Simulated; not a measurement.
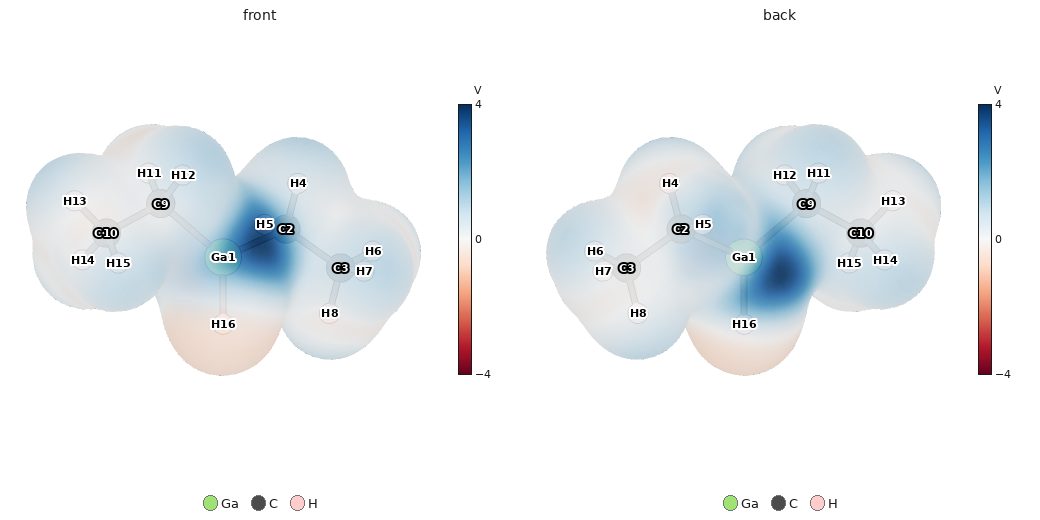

C₄H₁₁Ga (GaEt2H). The molecular electrostatic potential painted on the density surface at 0.004 e/bohr³, seen from the front and from behind; the colour scale runs from red (negative) to blue (positive).

Geometry: PBE-D4/def2-SVP; not at a stationary point (largest force 0.5 eV/Å).

Computed with an electronic-structure code, RKS PBE0-D4/def2-TZVP.

```xyz
16

Ga   -0.2082   -0.3677    0.0040
C     1.7501   -0.3566    0.3788
C     2.3089   -1.5963    1.0883
H     1.9924    0.5746    0.9377
H     2.2383   -0.2215   -0.6152
H     3.4132   -1.5528    1.2111
H     1.8767   -1.7207    2.1033
H     2.0789   -2.5287    0.5311
C    -1.1964    1.3116   -0.4191
C    -2.5784    1.1385   -1.0613
H    -0.5364    1.9541   -1.0436
H    -1.2803    1.8566    0.5506
H    -3.0981    2.1092   -1.2169
H    -2.5135    0.6451   -2.0536
H    -3.2461    0.5071   -0.4382
H    -1.0014   -1.7524    0.0430
```

> Where is the surface potential most negative and most positive?

The most negative region (about −0.5 V, or −12 kcal/mol for a unit charge) lies over H16, the most positive (about +3.8 V, or +88 kcal/mol for a unit charge) over Ga1.

Time and hardware: the PBE0-D4/def2-TZVP single point behind this (16 atoms in its input) needed 8 s on 2 threads of AMD EPYC 7R13. The command was `dft run in.yaml --threads 2 --pin off --events-out ev --progress --plain --max-ram 32768MiB --backend cpu`. The host was shared, so the time is rough. The program was a development build.
